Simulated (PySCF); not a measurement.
```xyz
19

C     0.5737    0.7218    2.4066
C     0.2237    0.2343    1.3709
C    -0.1868   -0.3990    0.1311
C    -0.8337   -1.7520    0.4560
C    -1.1496    0.4532   -0.6488
C    -1.3716    1.7378   -0.4443
C     1.0978   -0.6528   -0.7592
C     1.8204    0.5723   -1.0979
H     0.8745    1.1601    3.3110
H    -1.7252   -1.5996    1.0617
H    -0.1424   -2.3810    1.0129
H    -1.1167   -2.2680   -0.4594
H    -1.6579   -0.0723   -1.4475
H    -2.0636    2.2965   -1.0517
H    -0.8711    2.2800    0.3406
H     1.7373   -1.3295   -0.1865
H     0.7516   -1.1607   -1.6627
H     1.5278    1.1596   -1.9468
H     2.5017    1.0085   -0.3933
```

Geometry: GFN2-xTB.

The calculation used UKS B3LYP, pcH-1 on C H, non-relativistic, mean-field spin-orbit, GIAO (PySCF).

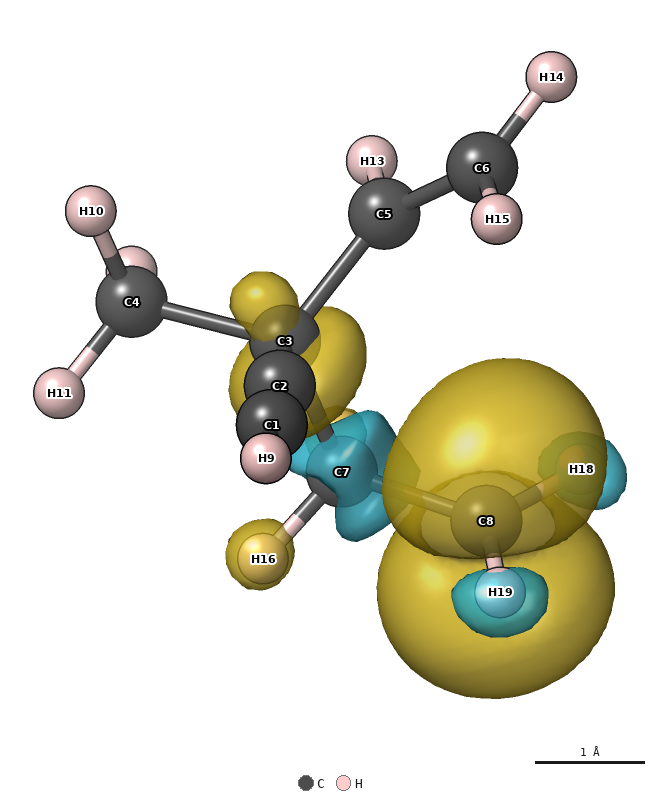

C$_{8}$H$_{11}$ (doublet). Isosurfaces of the spin density (α minus β) at +0.015 (yellow) and −0.015 e/Å³ (cyan), seen at a tilt.

### Which atoms carry the spin?

The unpaired spin (1 electron) lies mostly on C8 (about 0.7), in electrons by Hirshfeld's partition.

Timing: the PySCF run behind this (19 atoms in its input) took 96 s of wall time on one thread of Arm Neoverse V2, with a peak memory of 1 GiB. The host was shared with other jobs.
